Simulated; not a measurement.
**Run report: NiO2, single-point calculation (part 1 of 2)**

System: NiO2 (slab, 3 atoms in the cell).
Method: DFT, PBE0, plane waves, PAW, no spin polarisation.

The geometry comes from this level: r2SCAN. It belongs to a series of runs on one base structure; here: hamiltonian.xc = pbe0. Figures and captions count atoms from 1; the log counts them from 0 in places.

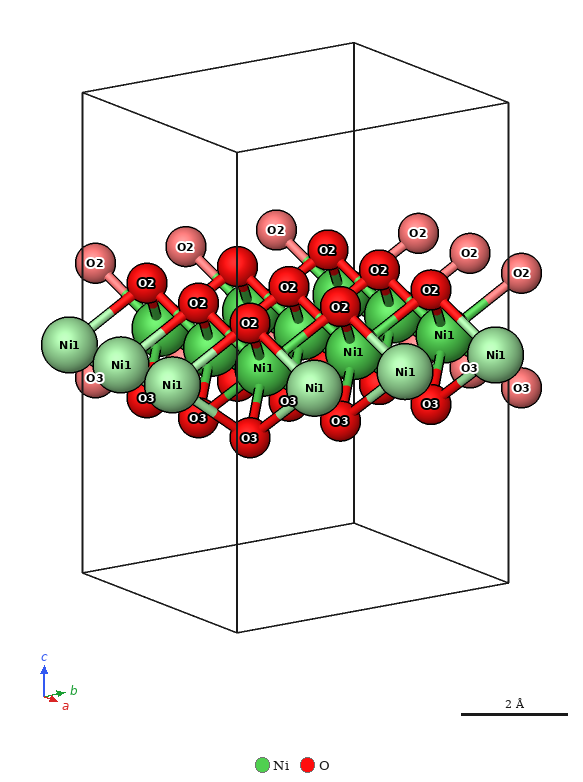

The structure as given in the input (ball-and-stick view of the 3 × 3 repeat of the cell, with the vacuum cut short, seen slightly off an axis; neighbours outside the cell are drawn fainter; atoms are numbered from 1 in the order of the input). An atom can appear more than once, as a periodic image.

**Input**
```yaml
crystal:
  lattice:
    - [2.7204528484, 0.0, 0.0]
    - [-1.3602264242, 2.3559812765, 0.0]
    - [0.0, 0.0, 28.4764392832]
  atoms:
    - { symbol: Ni, position: [0.3333333333, 0.6666666667, 0.3160507503] }
    - { symbol: O, position: [0.6666666667, 0.3333333333, 0.3545463367] }
    - { symbol: O, position: [0.6666666667, 0.3333333333, 0.2775551638] }
  periodic: [true, true, false]
kpoints:
  mp_grid: { grid: [6, 6, 1] }
hamiltonian:
  xc: pbe0
scf:
  occupations: { method: fermi_dirac, width: 0.02 }
  n_extra_bands: 4
output:
  forces: true
  stress: true
  eigenvalues: true
```

Command:
```bash
dft run input.yaml --threads 4 --pin off --max-ram 4608MiB --backend cpu --events-out ev --progress --plain --runs-dir out
```

**The program's output**
```
Warning: output.stress: scf.convergence.dr2_threshold = 1e-7 eV (the SCF's general default) is looser than the 3e-10 eV advised for a printed stress (1e-10 eV for each atom of the cell: 3). What an SCF threshold leaves in a stress goes as its square root, and in the free energy as the threshold itself, and one threshold admits the most on a small cell: of the crystals measured, under no hybrid functional and no lock of the moments, on runs that ended without the residual-converged pass, on stresses that held no estimate of that error, the worst erred by over 100 MPa in a component at 1e-7 eV an atom and by under 5 at 1e-10. Set scf.convergence.dr2_threshold to 3e-10 eV or tighter. The threshold is an SCF's pass mark: one that does not reach it within its budget of iterations ends unconverged, or closes short of it on a stop that the run arms, and scf.convergence.dr2_threshold's page says what that costs each kind of run
Warning: output.stress: scf.exx.energy_threshold = 1e-6 eV is looser than the 3e-8 eV advised for a stress under a hybrid functional (1e-8 eV for each atom of the cell: 3). Every SCF of the exchange loop can meet its threshold on dr2 while the loop round them stops early: no threshold on dr2 bounds what that leaves in the stress. Set scf.exx.energy_threshold to 3e-8 eV or tighter. The threshold is the loop's pass mark: a loop that does not reach it within its budget of cycles ends unconverged, and scf.exx.energy_threshold's page has the law
scf.n_extra_bands = 4 over 15 filled bands (N_el = 30.0): the run solves 19 bands
Engine: dft, aarch64-unknown-linux-gnu
Pseudopotentials: kind: paw
Pseudopotential: Ni, paw, valence charge 18, recommended cutoff 420 eV (normal), Ni.paw
Pseudopotential: O, paw, valence charge 6, recommended cutoff 420 eV (normal), O.paw
Functional definition: PBE0
  parameter a = 0.25
  parameter kappa = 0.804
  parameter beta = 0.06672455060314922
  exchange = (1 - a)*pbe_x(kappa = kappa, mu = beta*pi^2/3) + a*exact_x
  correlation = pbe_c(beta = beta)
Crystal: 3 atoms, lattice volume = 182.515 Å³
Basis set: ecut = 420 eV, 3605 PW (Γ), exchange–correlation on 40×40×384 points (8 copies of the dense FFT grid, shifted against one another)
Bands: 19, of which v1, the nominal top of the filled ones, is band 15 counted from 1 (14 counted from 0)
Symmetry: 12 space group operations
Space group: P-6m2 (ITA 187), of the structure as read, at distance tolerance 5.7e-5 Å
k-points: 7 of 36 (time reversal used)
Non-local potential: Ni, projectors of the file, l = 0: 3, l = 1: 2, l = 2: 3, l = 3: 1
Non-local potential: O, projectors of the file, l = 0: 2, l = 1: 2, l = 2: 1
PAW form: soft (Blöchl's): semilocal exchange-correlation on the pseudo side does not see the compensation charge
PAW frozen core: Ni, regenerated for the run's functional, and the local potential with it (the file was generated under x = pbe(κ = 0.804, μ = 0.2195149727645171), c = pbe(β = 0.06672455060314922))
PAW frozen core: O, regenerated for the run's functional, and the local potential with it (the file was generated under x = pbe(κ = 0.804, μ = 0.2195149727645171), c = pbe(β = 0.06672455060314922))
PAW one-centre angular grid: Ni, 590 points (default); XC on 64 Gauss nodes
PAW one-centre angular grid: O, 110 points (default); XC on 64 Gauss nodes
Initial density: superposition of atomic densities (neutral atoms: chi_scale 0, normalization atom), corrected by the library's trained network
Initial wavefunctions: pseudopotential atomic-orbital guess
Functional: x = pbe(κ = 0.804, μ = 0.2195149727645171), c = pbe(β = 0.06672455060314922), warm-up for x = 0.75 pbe(κ = 0.804, μ = 0.2195149727645171) + 0.25 exact, c = pbe(β = 0.06672455060314922)
SCF iter   1: F=—  HF=-6969.819745 eV  |F-HF|=—  |Δ(HF+E_count)|=         —  Δρ=3.16e-2  dr2=1.34e0  ethr=1.77e-3  ⟨swp⟩=15.6  Hψ=677  notcnv=1  reapply=1
preconditioner: auto → none  [insulator: Δε(μ)=0.156 eV  Ē_g=11.250 eV  σ=0.020 eV  W_gap=0.67  n_scr=18 (ndim 8)  ℏωp=12.9 eV  f_vac=0.826  D(μ)=3.72/eV (n_scr^D=16)]
SCF iter   2: F=—  HF=-6971.995761 eV  |F-HF|=—  |Δ(HF+E_count)|=    2.18e0  Δρ=1.27e-1  dr2=2.47e1  ethr=1.77e-3  ⟨swp⟩=5.4  Hψ=480  notcnv=0  defer=5  recentre
SCF iter   3: F=—  HF=-6969.705769 eV  |F-HF|=—  |Δ(HF+E_count)|=    2.29e0  Δρ=9.67e-3  dr2=9.96e-2  ethr=1.77e-3  ⟨swp⟩=5.0  Hψ=476  notcnv=0  defer=2
iter 4 solved again at ethr=1.12e-5 eV; its pass at ethr=3.32e-4 eV (dr2=3.36e-3 eV) is discarded
SCF iter   4: F=—  HF=-6969.696520 eV  |F-HF|=—  |Δ(HF+E_count)|=   9.25e-3  Δρ=2.13e-3  dr2=3.17e-3  ethr=1.12e-5  ⟨swp⟩=4.3  Hψ=606  notcnv=0  defer=9
SCF iter   5: F=—  HF=-6969.696848 eV  |F-HF|=—  |Δ(HF+E_count)|=   3.28e-4  Δρ=5.16e-4  dr2=1.40e-4  ethr=1.06e-5  ⟨swp⟩=2.9  Hψ=276  notcnv=0  defer=10
SCF iter   6: F=—  HF=-6969.697090 eV  |F-HF|=—  |Δ(HF+E_count)|=   2.42e-4  Δρ=1.15e-4  dr2=1.02e-5  ethr=4.68e-7  ⟨swp⟩=4.1  Hψ=355  notcnv=0  defer=8
SCF iter   7: F=—  HF=-6969.697093 eV  |F-HF|=—  |Δ(HF+E_count)|=   3.72e-6  Δρ=9.46e-5  dr2=1.15e-5  ethr=3.39e-8  ⟨swp⟩=4.3  Hψ=314  notcnv=0  defer=5
SCF iter   8: F=—  HF=-6969.697093 eV  |F-HF|=—  |Δ(HF+E_count)|=   7.58e-8  Δρ=8.19e-6  dr2=2.44e-8  ethr=3.39e-8  ⟨swp⟩=2.7  Hψ=503  notcnv=0  defer=5
SCF iter   9: F=—  HF=-6969.697093 eV  |F-HF|=—  |Δ(HF+E_count)|=   1.76e-8  Δρ=5.30e-6  dr2=1.31e-8  ethr=8.12e-11  ⟨swp⟩=4.7  Hψ=411  notcnv=0  defer=4
SCF iter  10: F=—  HF=-6969.697093 eV  |F-HF|=—  |Δ(HF+E_count)|=   5.44e-9  Δρ=2.56e-6  dr2=7.89e-9  ethr=4.36e-11  ⟨swp⟩=3.4  Hψ=264  notcnv=0  defer=3
SCF iter  11: F=-6969.697093 eV  HF=-6969.697093 eV  |F-HF|=2.90e-10  |Δ(HF+E_count)|=  5.71e-10  Δρ=4.56e-7  dr2=3.61e-10  ethr=2.63e-11  ⟨swp⟩=2.3  Hψ=247  notcnv=0  defer=2
SCF 1 converged in 11 iterations: F = -6969.697093 eV  dr2 = 3.61e-10
  greatest PAW one-centre occupation: 1.000 electrons in one spin orbital (limit 2), on the Ni atom at site 0 (counted from 0), in its partial waves of l = 1
Initial density: handed on by an earlier stage of this run
Initial wavefunctions: those handed on with the density
Functional: x = 0.75 pbe(κ = 0.804, μ = 0.2195149727645171) + 0.25 exact, c = pbe(β = 0.06672455060314922)
Frozen-core exchange: fock
iter 1 solved again at ethr=1.17e-4 eV; its pass at ethr=1.00e-1 eV (dr2=3.51e-2 eV) is discarded
SCF iter   1: F=—  HF=-6966.025571 eV  |F-HF|=—  |Δ(HF+E_count)|=         —  Δρ=1.06e-2  dr2=8.74e-2  ethr=1.17e-4  ⟨swp⟩=10.6  Hψ=723  notcnv=0
preconditioner: auto → none  [insulator: Δε(μ)=0.112 eV  Ē_g=13.939 eV  σ=0.020 eV  W_gap=0.65  n_scr=18 (ndim 8)  ℏωp=12.9 eV  f_vac=0.821  D(μ)=3.89/eV (n_scr^D=16)]
SCF iter   2: F=—  HF=-6965.999376 eV  |F-HF|=—  |Δ(HF+E_count)|=   2.62e-2  Δρ=4.78e-3  dr2=5.46e-2  ethr=1.17e-4  ⟨swp⟩=4.7  Hψ=322  notcnv=0  defer=2
SCF iter   3: F=—  HF=-6966.015352 eV  |F-HF|=—  |Δ(HF+E_count)|=   1.60e-2  Δρ=1.12e-2  dr2=2.54e-1  ethr=3.63e-5  ⟨swp⟩=7.3  Hψ=469  notcnv=0  recentre
SCF iter   4: F=—  HF=-6965.994337 eV  |F-HF|=—  |Δ(HF+E_count)|=   2.10e-2  Δρ=1.20e-3  dr2=4.42e-2  ethr=3.63e-5  ⟨swp⟩=6.6  Hψ=427  notcnv=0  defer=2
SCF iter   5: F=—  HF=-6965.994073 eV  |F-HF|=—  |Δ(HF+E_count)|=   2.64e-4  Δρ=2.06e-4  dr2=4.38e-2  ethr=6.70e-6  ⟨swp⟩=4.1  Hψ=276  notcnv=0  defer=1
SCF iter   6: F=—  HF=-6965.994075 eV  |F-HF|=—  |Δ(HF+E_count)|=   2.36e-6  Δρ=4.25e-5  dr2=7.82e-7  ethr=1.54e-7  ⟨swp⟩=3.9  Hψ=317  notcnv=0
SCF iter   7: F=—  HF=-6965.994075 eV  |F-HF|=—  |Δ(HF+E_count)|=   5.33e-7  Δρ=1.89e-5  dr2=3.74e-7  ethr=2.61e-9  ⟨swp⟩=4.9  Hψ=407  notcnv=0  defer=4
SCF iter   8: F=-6965.994075 eV  HF=-6965.994075 eV  |F-HF|=6.30e-8  |Δ(HF+E_count)|=   5.22e-8  Δρ=1.69e-6  dr2=2.62e-9  ethr=1.25e-9  ⟨swp⟩=2.4  Hψ=250  notcnv=0  defer=1
SCF 2 converged in 8 iterations: F = -6965.994075 eV  dr2 = 2.62e-9
  Residual-converged pass: ⟨swp⟩=4.4  Hψ=383  notcnv=0  max |occ|·‖R‖ = 6.4e-6 eV (tolerance 6.7e-6 eV)  dr2=1.81e-9  dr2_onsite=1.08e-9  max |Δocc| = 6.2e-11
  greatest PAW one-centre occupation: 1.001 electrons in one spin orbital (limit 2), on the Ni atom at site 0 (counted from 0), in its partial waves of l = 1
hybrid outer 1: dexx = +1.740e-1 eV, tail = 2.32e-1 eV
Frozen-core exchange: fock
SCF iter   1: F=—  HF=-6966.282501 eV  |F-HF|=—  |Δ(HF+E_count)|=         —  Δρ=1.43e-2  dr2=3.48e-1  ethr=3.87e-3  ⟨swp⟩=2.0  Hψ=266  notcnv=0
preconditioner: auto → none  [insulator: Δε(μ)=0.115 eV  Ē_g=14.054 eV  σ=0.020 eV  W_gap=0.65  n_scr=18 (ndim 8)  ℏωp=12.9 eV  f_vac=0.822  D(μ)=3.84/eV (n_scr^D=16)]
SCF iter   2: F=—  HF=-6966.422281 eV  |F-HF|=—  |Δ(HF+E_count)|=   1.40e-1  Δρ=3.23e-2  dr2=1.60e0  ethr=5.45e-4  ⟨swp⟩=4.6  Hψ=382  notcnv=0  recentre
SCF iter   3: F=—  HF=-6966.258984 eV  |F-HF|=—  |Δ(HF+E_count)|=   1.63e-1  Δρ=8.86e-3  dr2=4.64e-1  ethr=5.45e-4  ⟨swp⟩=4.6  Hψ=357  notcnv=0  defer=1
SCF iter   4: F=—  HF=-6966.248052 eV  |F-HF|=—  |Δ(HF+E_count)|=   1.09e-2  Δρ=1.28e-3  dr2=1.47e-2  ethr=1.76e-4  ⟨swp⟩=2.3  Hψ=268  notcnv=0
SCF iter   5: F=-6966.247860 eV  HF=-6966.247913 eV  |F-HF|=5.37e-5  |Δ(HF+E_count)|=   1.39e-4  Δρ=3.41e-4  dr2=4.36e-4  ethr=2.62e-6  ⟨swp⟩=5.4  Hψ=417  notcnv=0  defer=3
SCF 3 stopped early in 5 iterations: F = -6966.247860 eV  dr2 = 4.36e-4
  Residual-converged pass: ⟨swp⟩=7.1  Hψ=564  notcnv=0  max |occ|·‖R‖ = 6.3e-6 eV (tolerance 6.7e-6 eV)  dr2=4.37e-4  dr2_onsite=3.14e-5  max |Δocc| = 5.9e-8
hybrid outer 2: dexx = +9.374e-2 eV, tail = 1.62e-1 eV, Δε = 5.84e-1 eV (about 7.46e-2 eV left of the loop's levels), ΔF = 2.23e-2 eV/Å (tail 1.65e-1)
Frozen-core exchange: fock
SCF iter   1: F=—  HF=-6966.465597 eV  |F-HF|=—  |Δ(HF+E_count)|=         —  Δρ=8.54e-3  dr2=6.01e-1  ethr=1.98e-5  ⟨swp⟩=4.0  Hψ=350  notcnv=0
preconditioner: auto → none  [insulator: Δε(μ)=0.838 eV  Ē_g=14.129 eV  σ=0.020 eV  W_gap=0.56  n_scr=18 (ndim 8)  ℏωp=12.9 eV  f_vac=0.823  D(μ)=3.90/eV (n_scr^D=16)]
SCF iter   2: F=—  HF=-6966.454567 eV  |F-HF|=—  |Δ(HF+E_count)|=   1.10e-2  Δρ=1.71e-3  dr2=4.35e-1  ethr=1.98e-5  ⟨swp⟩=3.6  Hψ=343  notcnv=0
SCF iter   3: F=—  HF=-6966.453810 eV  |F-HF|=—  |Δ(HF+E_count)|=   7.58e-4  Δρ=4.15e-4  dr2=7.63e-5  ethr=5.29e-6  ⟨swp⟩=3.6  Hψ=287  notcnv=0
SCF iter   4: F=—  HF=-6966.453773 eV  |F-HF|=—  |Δ(HF+E_count)|=   3.68e-5  Δρ=1.18e-4  dr2=9.36e-6  ethr=2.54e-7  ⟨swp⟩=4.0  Hψ=363  notcnv=0
SCF iter   5: F=—  HF=-6966.453771 eV  |F-HF|=—  |Δ(HF+E_count)|=   1.57e-6  Δρ=6.71e-5  dr2=6.88e-6  ethr=3.12e-8  ⟨swp⟩=3.0  Hψ=310  notcnv=0
SCF iter   6: F=—  HF=-6966.453771 eV  |F-HF|=—  |Δ(HF+E_count)|=   8.44e-7  Δρ=3.06e-5  dr2=1.29e-6  ethr=2.29e-8  ⟨swp⟩=2.3  Hψ=248  notcnv=0  defer=2
SCF iter   7: F=—  HF=-6966.453770 eV  |F-HF|=—  |Δ(HF+E_count)|=   1.92e-7  Δρ=7.12e-6  dr2=4.67e-8  ethr=4.28e-9  ⟨swp⟩=3.6  Hψ=269  notcnv=0  defer=7
SCF iter   8: F=—  HF=-6966.453770 eV  |F-HF|=—  |Δ(HF+E_count)|=   7.02e-9  Δρ=7.82e-7  dr2=2.33e-10  ethr=1.56e-10  ⟨swp⟩=4.9  Hψ=348  notcnv=0  defer=9
SCF iter   9: F=-6966.453770 eV  HF=-6966.453770 eV  |F-HF|=1.59e-10  |Δ(HF+E_count)|=  7.82e-11  Δρ=2.99e-7  dr2=1.10e-10  ethr=1.56e-12 (applied; sched 1.00e-12)  ⟨swp⟩=4.3  Hψ=389  notcnv=0
SCF 4 converged in 9 iterations: F = -6966.453770 eV  dr2 = 1.10e-10
  Residual-converged pass: ⟨swp⟩=4.0  Hψ=340  notcnv=0  max |occ|·‖R‖ = 2.6e-7 eV (tolerance 2.7e-7 eV)  dr2=1.12e-10  dr2_onsite=2.97e-11  max |Δocc| = 6.1e-14
hybrid outer 3: dexx = +5.563e-2 eV, tail = 2.90e-1 eV, Δε = 5.02e-1 eV (about 5.40e-1 eV left of the loop's levels), ΔF = 1.97e-2 eV/Å (tail 1.63e-1)
Frozen-core exchange: fock
```

Timing: the run behind this (3 atoms in its input) took 42 s of wall time on 4 threads of Arm Neoverse V1, with a peak memory of 1.7 GiB. The host was shared with other jobs. The program was a development build.
